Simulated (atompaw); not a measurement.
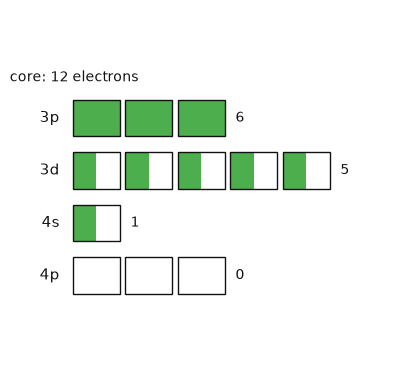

*The valence shells of the reference configuration: a box for each of the 2l + 1 orbitals, shaded by the share of the shell that is filled, with the electron count at the right.*

## Run report: Mn, pseudopotential generation

System: manganese (Mn, Z = 25), core [Ne] 3s2, reference valence 3p6 3d5 4s1 4p0 (an ion of charge +1), valence charge 13.
Method: PAW (atompaw) potential, PBEsol, scalar-relativistic, made with atompaw 4.2.0.5.

### Input file
```
Mn 25
GGA-PBESOL scalarrelativistic loggrid 1500 logderivrange -7 5 301
4 4 3 0 0 0
4 0 1
4 1 0
3 2 5
0 0 0
c
c
c
v
c
v
v
v
2
2.90 2.55 2.20 2.35
y
-0.45
n
n
y
-0.25
n
custom rrkj gramschmidtortho sinc
3 1 vpsmatchnc
2.90
2.90
1.05
2.05
1.35
1.35
```

The lines that ask for output files, and the closing END, are left off the end of the input.

Command:
```bash
atompaw < Mn.input > Mn.log
```

### Output
```
 Completed calculations for Mn (AE)

 Exchange-correlation type: GGA, Perdew-Burke-Ernzerhof modified (PBEsol)

 Radial integration grid is logarithmic
 r0 =   3.3078265E-04 h =   8.2695663E-03   n =      1500 rmax =   8.0000000E+01

 Scalar relativistic calculation

 AEatom converged in  31 iterations
   nz     =  25.00
   delta  =       2.485977071567E-17

 All Electron Orbital energies:
  n  l      occupancy      energy
  1  0      2.0000000E+00 -4.7266460E+02
  2  0      2.0000000E+00 -5.5213515E+01
  3  0      2.0000000E+00 -6.8996491E+00
  4  0      1.0000000E+00 -8.7303431E-01
  2  1      6.0000000E+00 -4.6883719E+01
  3  1      6.0000000E+00 -4.6102414E+00
  4  1      0.0000000E+00 -5.2588250E-01
  3  2      5.0000000E+00 -1.0976655E+00

 Total energy
   Total                    :    -2313.70980796313916

 ---
 Completed calculations for Mn (SC)

 Exchange-correlation type: GGA, Perdew-Burke-Ernzerhof modified (PBEsol)

 Radial integration grid is logarithmic
 r0 =   3.3078265E-04 h =   8.2695663E-03   n =      1500 rmax =   8.0000000E+01

 Scalar relativistic calculation

 SCatom converged in   1 iterations
   nz     =  25.00
   delta  =       2.736915846414E-18

 Valence Electron Orbital energies:
  n  l      occupancy      energy
   4  0      1.0000000E+00 -8.7303431E-01
   3  1      6.0000000E+00 -4.6102414E+00
   4  1      0.0000000E+00 -5.2588250E-01
   3  2      5.0000000E+00 -1.0976655E+00

 Total energy
   Total                    :    -2313.70980796194226
   Valence                  :     -226.20805844250992

 PAW parameters:
       lmax =            2
         rc =    2.9032208885173501
        irc =         1099
   rc_shape =    2.5644966740998760
    rc_vloc =    2.2097719846193598
    rc_core =    2.3609296202587382
   Vloc: VPS match (norm-conservation) with l= 3;e=   1.0000E+00
   Projector type: RRKJ pseudization + Gram-Schmidt ortho.
   Sinc^2 compensation charge shape zeroed at   2.5645E+00

 Number of basis functions     6
 No.   n  nodes  l      Energy         Cp coeff         Occ
  1    4    3    0   -0.8730343E+00  0.1000000E+01  0.1000000E+01
  2  999    4    0   -0.4500000E+00  0.1653933E-02  0.0000000E+00
  3    3    1    1   -0.4610241E+01  0.1000000E+01  0.6000000E+01
  4    4    2    1   -0.5258825E+00  0.9808237E+00  0.0000000E+00
  5    3    0    2   -0.1097666E+01  0.1000000E+01  0.5000000E+01
  6  999    1    2   -0.2500000E+00 -0.2053529E-02  0.0000000E+00

 Eigenvalues of overlap operator (in the basis of projectors):
    1        2.04910181E-02
    2        4.19159189E-01
    3        4.90126555E-01
    4        2.31670110E+00
    5        3.66214050E+01
    6        7.71815484E+02

 Orbital leakage outside PAW augmentation regions
   orb  is_core?  %out_of_sphere
   1 0    T           0.00
   2 0    T           0.00
   3 0    T           0.01
   4 0    F          40.69
   2 1    T           0.00
   3 1    F           0.04
   4 1    F          64.39
   3 2    F           2.50

 Summary of PAW energies
   Total valence energy     :   -226.20805979176393
   Smooth energy            :     -8.12199692726663
   One center               :   -218.08606286449731
   Smooth kinetic           :     73.55953512433292
   Vloc energy              :    -69.54209316303071
   Smooth exch-corr         :    -15.36854279083322
   One-center xc            :    -85.80442157514331
```

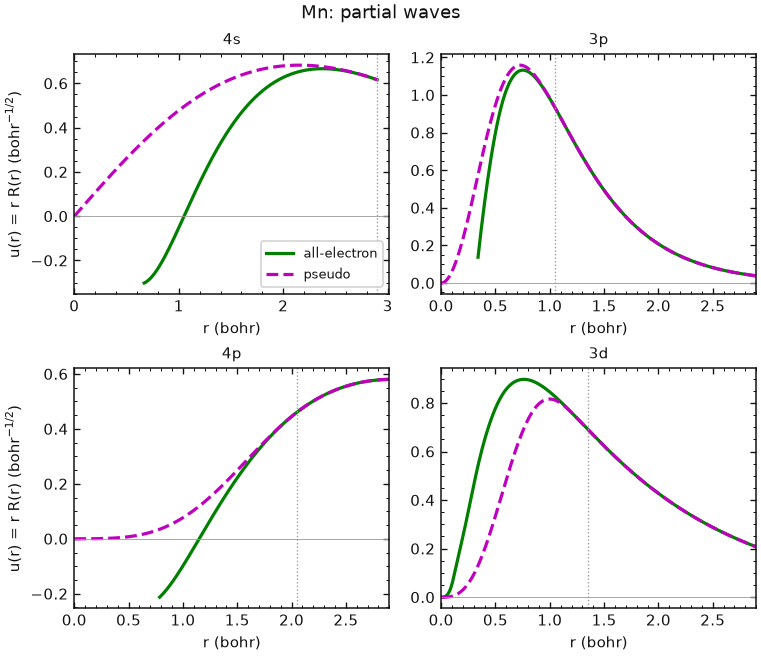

*All-electron valence functions (solid) with their pseudo partners (dashed). Dotted lines mark the matching radii. The innermost oscillations of some all-electron curves aren't drawn.*

Pseudo-waves: 4s has no node; 3p has no node; 4p has no node; 3d has no node. 4p has no node although a lower shell of the same l is in the valence; a PAW or ultrasoft set allows that, since orthogonality runs through the overlap operator.

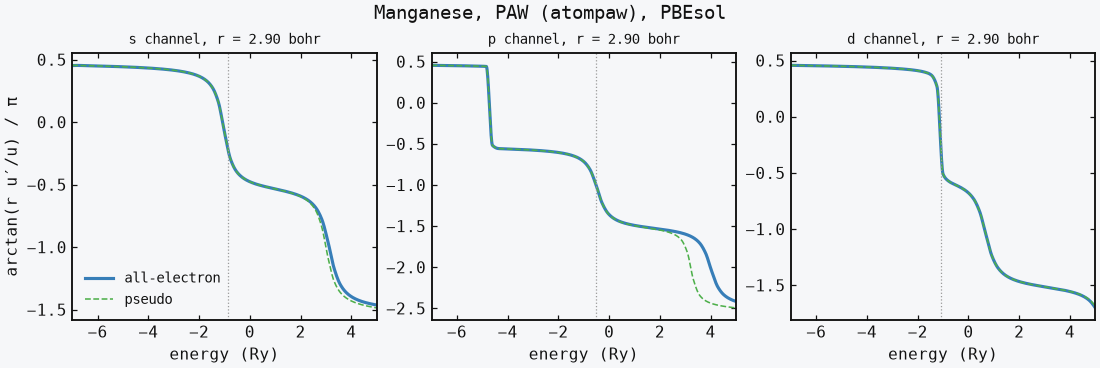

*Unwrapped phase arctan(r u′/u) in units of π against energy, all-electron (solid) and pseudo (dashed); the pseudo phase is matched to the all-electron one at the reference energy. Here u = r R(r). A near-vertical step is a level narrower than the spacing of the points behind the curves. The dotted line marks the reference energy of the channel.*

- First channel to depart above its reference energy: the p channel: its phase error passes 0.05 rad 2.7 Ry above its reference energy, against 3.4 Ry for s.
- Ghost states: Going away from the reference energies, the phases part by more than π/2 in: p at about 3.3 Ry (above its reference energy, pseudo phase lower). Such a step is either a state that only one of the two atoms has or an ordinary level shifted in energy. The separate test gives: ghost state below the valence levels: s at -130.4 eV. The bound ghosts lie below the range of the plot.

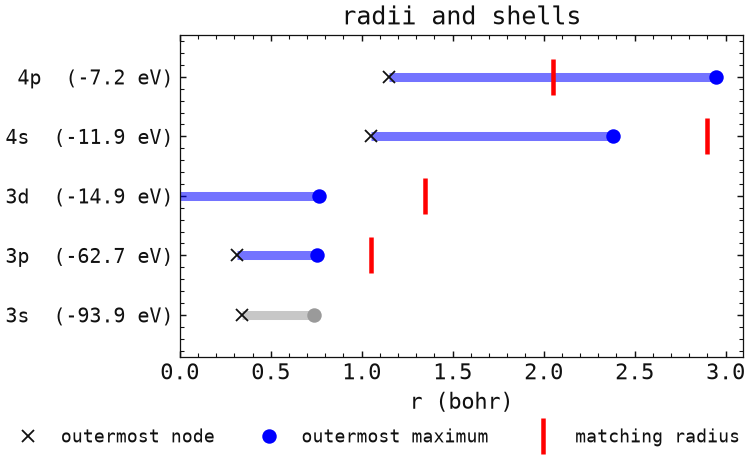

*Outer shells of the all-electron reference atom: each bar runs from the outermost node (or the nucleus) to the outermost maximum of u(r); the tick is the radius chosen for the pseudo-wave. Shells without a tick have no pseudo-wave of their own. Levels, nodes and maxima are from ld1.x, scalar-relativistic.*

- Radii against the shells: 3p: 1.05 bohr, outside the maximum; 3d: 1.35 bohr, outside the maximum; 4s: 2.90 bohr, outside the maximum; 4p: 2.05 bohr, between node and maximum.

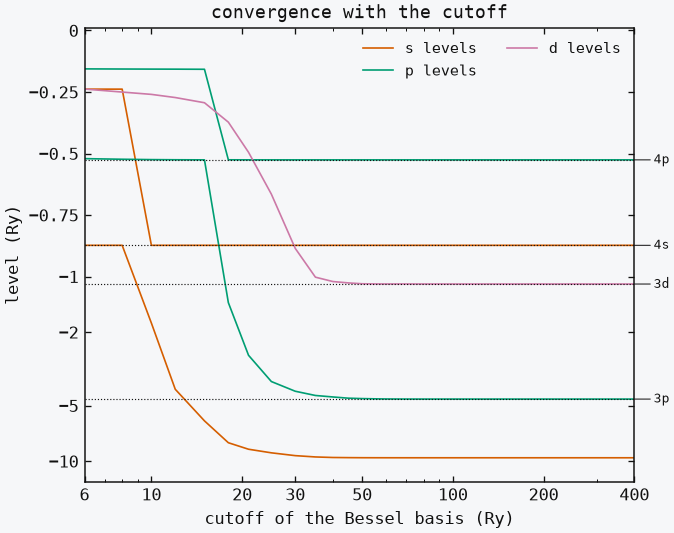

*The pseudo-atom Hamiltonian at the reference potential is diagonalised in spherical Bessel functions (20 bohr box) up to the cutoff. Curves: the lowest levels of each channel that holds a bound state. Dotted lines: the all-electron valence levels.*

- Ghost states: ghost state below the valence levels: s at -130.4 eV. A ghost is a state of the pseudo-atom that lies below a valence level of its channel, or is bound in a channel without one, and matches no all-electron valence level; bound levels above the valence ones can be real empty states. In Ry: s -9.59.
- All-electron valence levels: 4s: -0.87 Ry; 3p: -4.6 Ry; 4p: -0.53 Ry; 3d: -1.10 Ry.
- Onset of the ghost: the lowest s curve lies clearly below the lowest valence level of its channel from about 10 Ry on and ends at -9.59 Ry.

### Key numbers

- outcome: generated, with a ghost state
- cutoffs needed: 80 Ry and 140 Ry (the cutoffs, on a coarse ladder, from which the occupation-weighted sum of valence levels, in a spherical-Bessel basis at the reference potential, stays within 10 and 1 mRy of its value at 400 Ry); ghost states and empty shells don't enter this sum
- ghost test: ghost state below the valence levels: s at -130.4 eV (spherical-Bessel basis up to 400 Ry, 20 bohr box)
- lowest eigenvalue of the overlap operator S in a Bessel basis (separate test): 0.12 (s channel)
- overlap eigenvalues printed by atompaw (projector basis): 0.0205, 0.419, 0.49, 2.32, 36.6, 772
- share of each valence orbital outside the PAW sphere: 4s 41 %, 3p 0 %, 4p 64 %, 3d 2 %
- range over which the phases arctan(r u′/u) at the test radius agree within 0.05 rad (a looser test near the poles than one of phase shifts): s: up to about 2.5 Ry; p: up to about 2.2 Ry; d: over the whole range computed
- valence energy, all-electron and PAW: −226.2081 and −226.2081 Ry
- hardware: 1 CPU thread, shared host
- wall time: 4.9 s

### Remarks

The potential has a bound ghost state, so it can't be used as it stands.
